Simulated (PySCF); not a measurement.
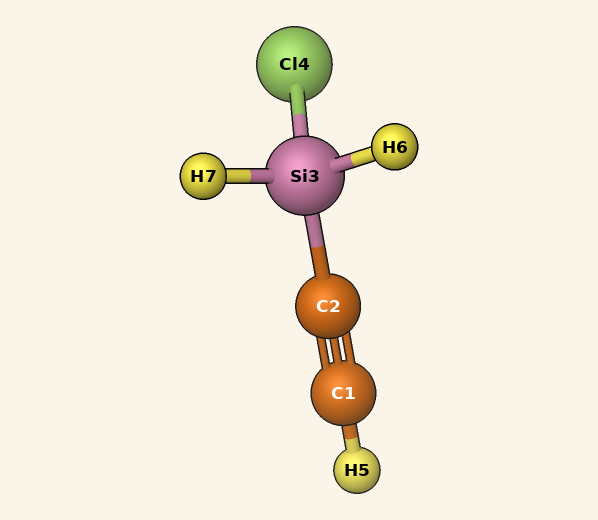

Computed geometry: PBE0-D3(BJ)/def2-SVP optimisation. No frequency run is at hand to confirm it as a minimum. Method: B3LYP/pcJ-1 indirect spin-spin coupling, non-relativistic, gas phase (PySCF 2.14.0). Isotopes: 13C, 1H, 29Si.

Give the spin–spin coupling constants of these pairs, with the number of bonds between them: C1/H5, C2/Si3, Si3/H7, Si3/H6, C1/Si3, C2/H7, C2/H5, C2/H6, H6/H7, C1/H7, Si3/H5.

| pair | bonds apart | J (Hz) |
| --- | --- | --- |
| C1, H5 | 1 | 266.2 |
| C2, Si3 | 1 | −110.1 |
| Si3, H7 | 1 | −276.5 |
| Si3, H6 | 1 | −276.5 |
| C1, Si3 | 2 | −23.8 |
| C2, H7 | 2 | 13.2 |
| C2, H5 | 2 | 46.4 |
| C2, H6 | 2 | 13.3 |
| H6, H7 | 2 | 17.0 |
| C1, H7 | 3 | 4.9 |
| Si3, H5 | 3 | −5.8 |

Timing: the B3LYP/pcJ-1 indirect spin-spin coupling run behind this (7 atoms in its input) took 21 s (wall time) on one thread (processor not recorded).
